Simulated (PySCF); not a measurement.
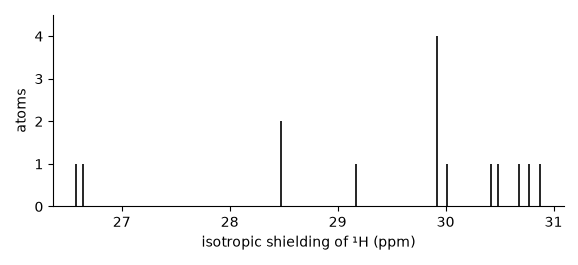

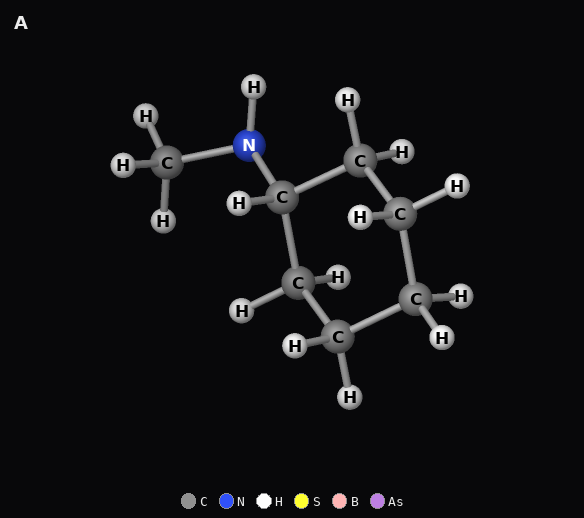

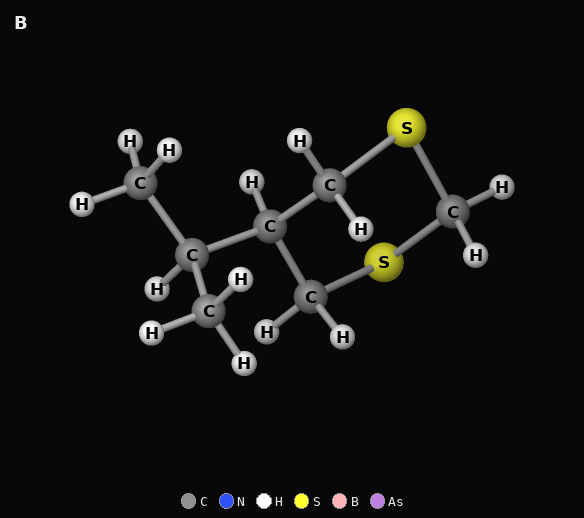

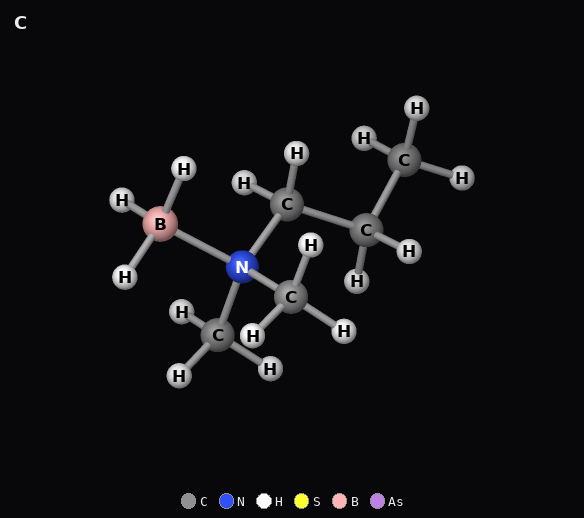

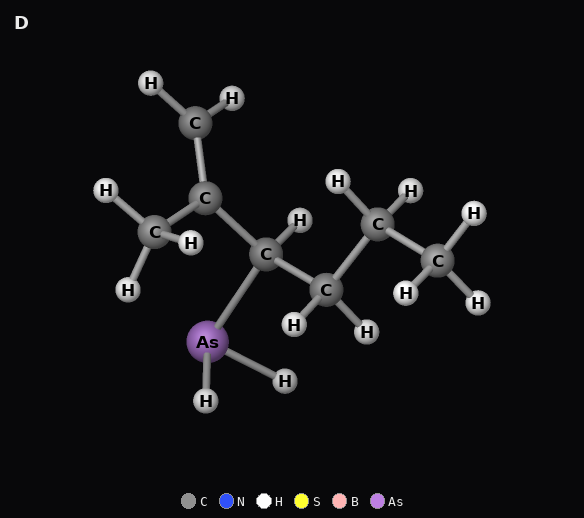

The sticks are computed shieldings of one of the molecules, for one fixed geometry (GFN2-xTB) with near-equal lines merged to their mean. Low shielding means a high chemical shift. Method: GIAO PBE0/pcSseg-1 NMR shielding, non-relativistic, gas phase (PySCF 2.14.0).

Match the spectrum to a structure.

D, `C=C(C)[C@H]([AsH2])CCC`. Its 15 H atoms give lines at 26.58, 26.64, 28.48 (2 atoms), 29.17, 29.92 (4 atoms), 30.01, 30.42, 30.49, 30.68, 30.77, 30.88 ppm.

The geometry is semi-empirical. Around As such bond lengths and angles can be off by a tenth of an ångström or more and by several degrees, and values that hang on the shape move with them.

Cost: 4 timed runs behind this (PBE0/pcSseg-1 NMR shielding; inputs of 23 atoms) needed 35 to 58 s of wall time each, on one thread (processor not recorded).
